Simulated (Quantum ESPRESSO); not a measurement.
# Band gap under strain: honeycomb InSb monolayer

Runs of a honeycomb InSb monolayer, by RPBE in Quantum ESPRESSO; each point is a run of its own. Spin–orbit coupling is left out.

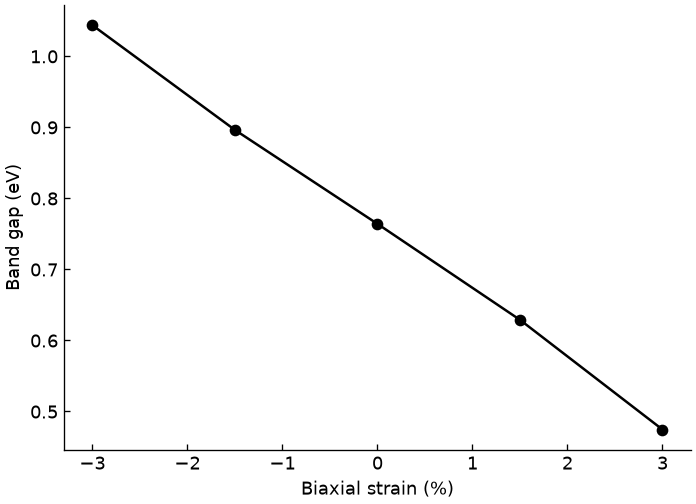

The gap is 0.76 eV in the starting cell, from which the strain counts, 1.04 eV at −3 % and 0.47 eV at +3 %. Among these cells the one at +1.5 % has the lowest energy, so the starting cell isn't quite the equilibrium of this functional. The gaps are taken between the mesh's k-points, so a finer mesh can make them a little smaller.

Values given without a source come from calculations.

The run (Quantum ESPRESSO, whole script of 5 runs, RPBE, InSb, k-mesh 12×12×1, cutoff 40 Ry) took 9.4 min on 2 MPI ranks of Arm Neoverse N1, shared host.

[This study's Quantum ESPRESSO runs used version 7.5.]
